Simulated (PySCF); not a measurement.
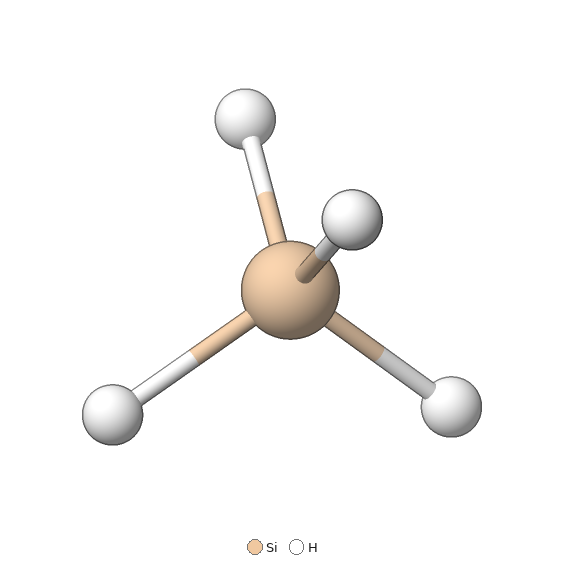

The computed structure is the end point of a PBE0-D4/def2-TZVP optimisation. No frequency run is at hand to confirm it as a minimum. Level of theory: RHF-CCSD(T), frozen core/def2-TZVPP, density fitting (PySCF 2.14.0).

Give the T1 diagnostic at this level.

0.011.

Cost: the CCSD(T)/def2-TZVPP run behind this (5 atoms in its input) took 7.6 s on 4 threads of Arm Neoverse V2. The host was shared with other jobs.
